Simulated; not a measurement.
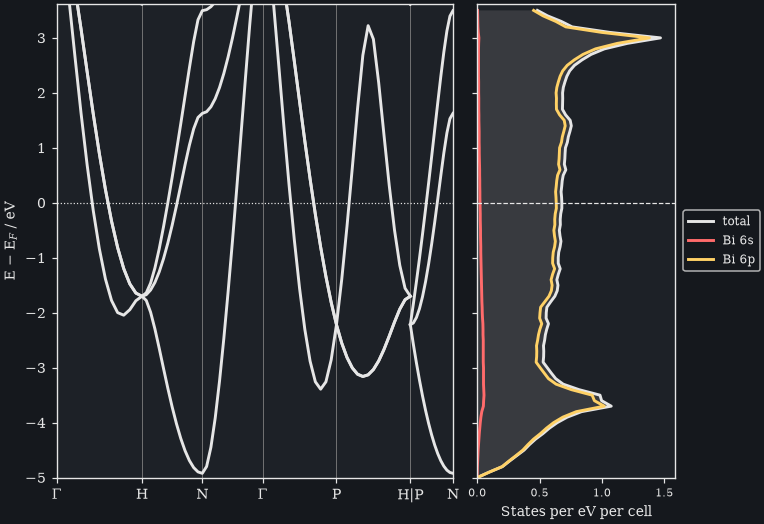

Simulated data, not a measurement (program: the program).

Band structure and density of states. Energies are counted from the Fermi level. The partial curves are projected on Löwdin-orthogonalised atomic shells.

This input was run:

```
crystal:
  lattice:
    - [-1.9900521808, 1.9900521808, 1.9900521808]
    - [1.9900521808, -1.9900521808, 1.9900521808]
    - [1.9900521808, 1.9900521808, -1.9900521808]
  atoms:
    - { symbol: Bi, position: [0.0, 0.0, 0.0] }
basis:
  ecutwfc: 600
  ecutrho_ratio: 5
kpoints:
  mp_grid: { grid: [14, 14, 14] }
  band_path:
    path:
      - [[0.0, 0.0, 0.0], [0.5, -0.5, 0.5], [0.0, 0.0, 0.5], [0.0, 0.0, 0.0], [0.25, 0.25, 0.25], [0.5, -0.5, 0.5]]
      - [[0.25, 0.25, 0.25], [0.0, 0.0, 0.5]]
    npoints: 14
hamiltonian:
  xc: pbe
scf:
  occupations: { method: gaussian, width: 0.05 }
output:
  forces: true
  stress: true
  eigenvalues: true
  populations: true
  dos: { projected: true, de: 0.02, nscf_kmesh: { grid: [21, 21, 21] } }
  bader: true
```

### Does this material conduct, going by its bands?

A metal: 3 bands cross the Fermi level along this path.

### Where is the tallest peak in the window, and which states make it?

The tallest peak in the window is at 3.0 eV; by projected weight it is Bi 6p almost alone.

Spin-orbit coupling is left out, which matters for Bi.

The PBE single point behind this took 8.1 s on 2 threads (processor not recorded). The program was a development build.
